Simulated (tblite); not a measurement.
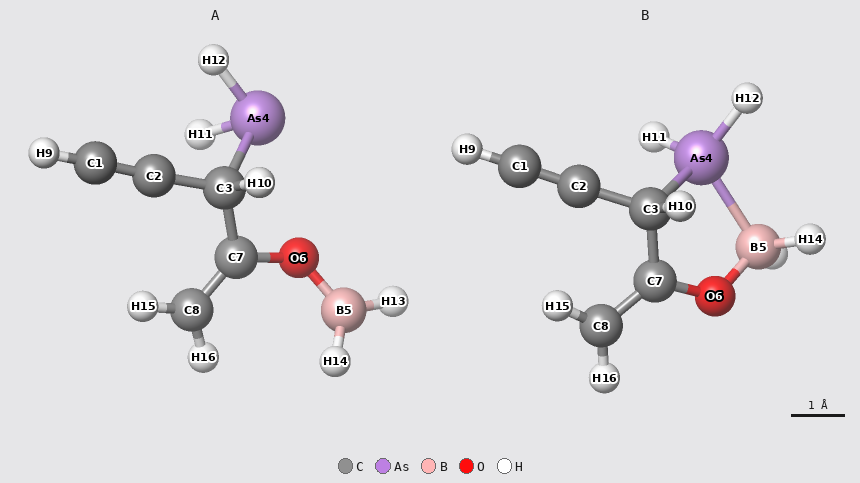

Two geometries of C5H8AsBO, drawn at one scale. One is the start of a relaxation, the other its converged end. A ball-and-stick model, seen at a tilt.

Level of theory: GFN2-xTB geometry optimisation, gas phase in tblite 0.8.0. 

Which of the two is the end point?

Answer. Structure A is the relaxed one. Over 156 geometry steps the energy falls by 182.3 kJ/mol. H14 moves most after the best rigid fit: 2.52 Å. Largest moves by element: H 2.52 Å, B 1.29 Å, O 0.85 Å, As 0.81 Å, C 0.67 Å. Some distances before and after: As4–B5 2.064 → 4.048 Å, As4–O6 2.689 → 2.801 Å, B5–O6 1.423 → 1.328 Å, As4–H11 1.546 → 1.501 Å. Bonds break: As4–B5 (2.06 → 4.05 Å). Among the angles between lasting bonds that change: H11–As4–H12 115.2° → 88.8°, C3–As4–H11 113.0° → 93.6°, C3–As4–H12 111.9° → 93.6°. Groups turn about O6–C7 by about 165°. The run took 1.1 s on 1 thread of Arm Neoverse V1 (shared host).
